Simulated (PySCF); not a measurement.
**C$_{3}$H$_{8}$NOSi (SMILES C/N=[C]\[SiH2]OC) (doublet): density, localisation and related maps**

The calculation's input:

```
{"job": {"kind": "epr", "basis": "pcH-1"}, "charge": 0, "multiplicity": 2}
C      2.953471    -0.125530    -0.115954
N      1.767497     0.415364    -0.698567
C      0.584586     0.159335    -0.687539
Si    -0.739368    -0.987261    -0.046301
O     -1.840200    -0.102292     0.754944
C     -2.553630     1.011318     0.322934
H      2.740987    -0.971313     0.546775
H      3.450479     0.667601     0.443214
H      3.615286    -0.445175    -0.921318
H     -0.484615    -1.954961     1.018634
H     -1.244250    -1.594836    -1.282802
H     -3.050487     1.453818     1.188250
H     -3.308832     0.720967    -0.413169
H     -1.891603     1.752492    -0.131267
```

Run with:

```sh
OMP_NUM_THREADS=1 python probes_run.py task.json out
```

Geometry: GFN2-xTB.

Computed with UKS B3LYP, pcH-1 on C H N O Si, non-relativistic, mean-field spin-orbit, GIAO (PySCF 2.14.0, density-fitted response routines).

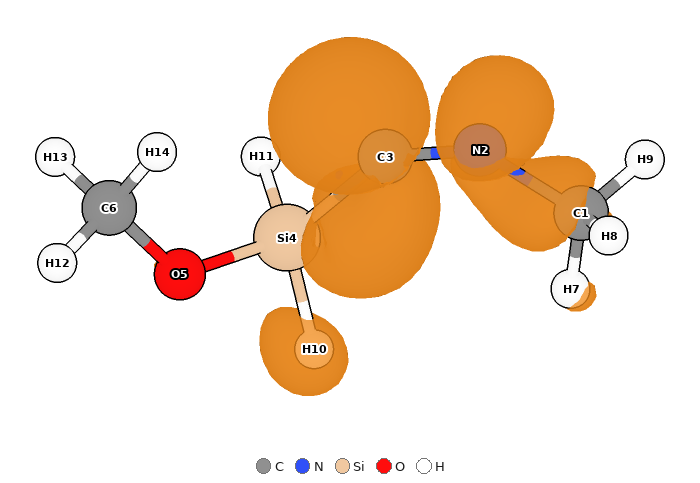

Figure 1. Isosurfaces of the spin density at +0.02 (orange) and −0.02 e/Å³ (purple), seen from one side.

Question: Describe the spin distribution.

Answer: The unpaired spin (1 electron) lies mostly on C3 (about 0.5), N2 (about 0.2) and Si4 (about 0.2), in electrons by Hirshfeld's partition.

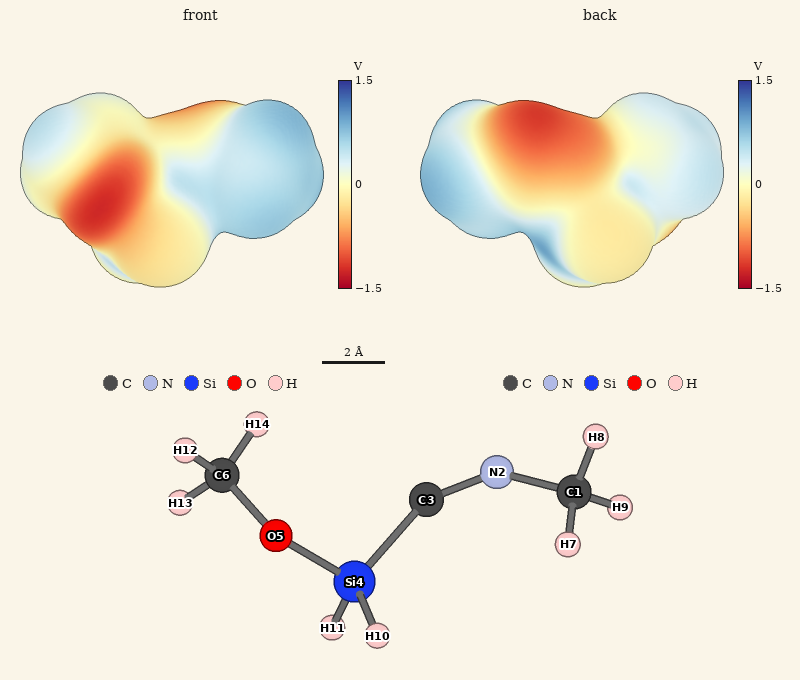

Figure 2. The electrostatic potential painted on the density surface at 0.001 e/bohr³, seen from the front and from behind; the colour scale runs from red (negative) to blue (positive). The bare structure is drawn below in the same view.

Question: Describe the electrostatic potential map.

Answer: The most negative region (about −1.2 V, or −28 kcal/mol for a unit charge) lies over O5, the most positive (about +0.8 V, or +18 kcal/mol for a unit charge) over Si4, H8 and H9. O5 is a likely acceptor of a hydrogen bond.

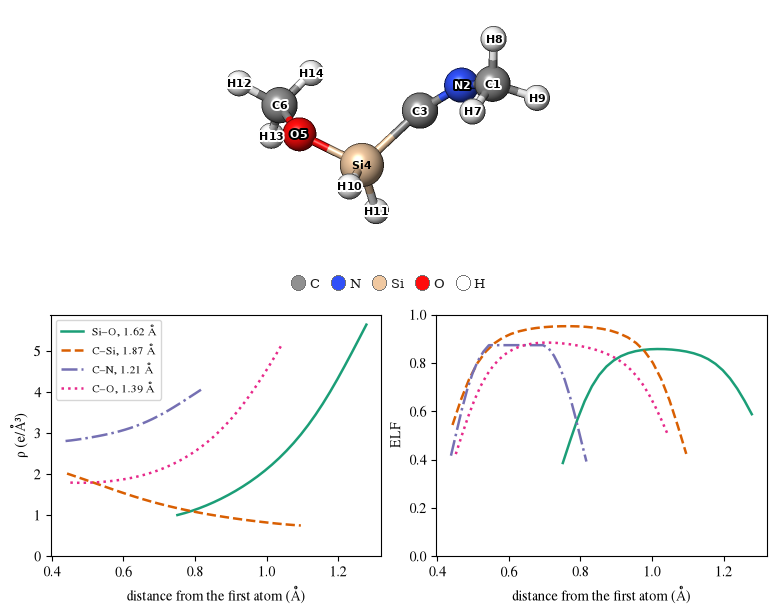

Figure 3. Total electron density and electron localisation function along straight lines between neighbouring atoms. The curves leave out the atomic cores. The structure is drawn too.

Question: What kind of bonding do the profiles show?

Answer: Si–O (1.62 Å): the density is about 1.2 e/Å³ at the midpoint; the ELF peaks at about 0.85 between the atoms (a short, strongly polar bond).
C–Si (1.87 Å): ρ at the midpoint is about 0.89 e/Å³; the ELF peaks at about 0.95 between the atoms (a covalent bond).
C–N (1.21 Å): ρ is about 3.1 e/Å³ halfway; the ELF peaks at about 0.85 between the atoms: a multiple bond.
C–O (1.39 Å): ρ at the midpoint is about 2.1 e/Å³, with its minimum of 1.8 e/Å³ about 0.5 Å from C; the ELF peaks at about 0.90 between the atoms, as expected for a polar covalent bond.

Run time: the PySCF run behind this (14 atoms in its input) took 55 s on one thread of Arm Neoverse V2, with a peak memory of 0.89 GiB. The host was shared with other jobs.
